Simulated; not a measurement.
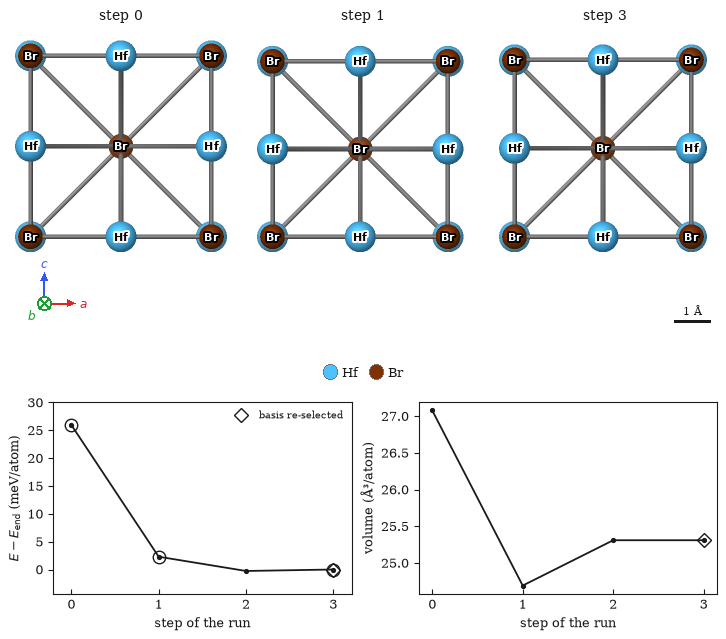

Frames of a relaxation of a crystal of Hf3Br2 (a generated structure, set up in Pm-3m) (coarse preliminary run), marked on the history of the run. Style: ball-and-stick. Shown: the cell of the calculation, along the b axis.

All numbers below come from DFT PBE, scalar-relativistic, plane waves, PAW. (plane-wave cutoff 420 eV; k-point mesh 4 × 4 × 4; occupations gaussian; smearing width 0.1 eV; no spin polarisation; cell and atoms relaxed; force threshold 0.04 eV/Å; at most 70 steps)

Describe the path.

After 2 accepted moves (3 points after the start) the energy has fallen by 26.0 meV per atom. All forces vanish by symmetry, so only the cell relaxes. Pressure: −4.23 GPa at the start and −0.20 GPa at the end. The SCF was repeated once at an unchanged geometry on a basis and grid sized afresh for the cell, which shifted the energy by 0.3 meV per atom at most. No atom moves by more than 0.005 Å relative to the cell. Cell: a = b = c 5.135 → 5.021 Å (−2.2 %). Volume −6.5 %. Among the contacts that change: Br–Hf 3.631 → 3.550 Å, Br–Hf 2.567 → 2.510 Å. The space group stays Pm-3m (No. 221). Cost: 12 s on 1 thread of Intel(R) Xeon(R) 6975P-C (Granite Rapids), on a shared host, peak memory 0.48 GiB. From step 0 to 1: volume −8.8 %, energy −23.7 meV per atom. From step 1 to 3: volume +2.5 %, energy −2.3 meV per atom.

| step | E − E(0), meV/atom | pressure, GPa | volume, Å³/atom | note |
| --- | --- | --- | --- | --- |
| 0 | 0.00 | -4.23 | 27.078 |  |
| 1 | -23.66 | 1.62 | 24.692 |  |
| 2 | -26.22 | -0.20 | 25.309 |  |
| 3 | -25.95 | -0.20 | 25.309 | same geometry, new basis |
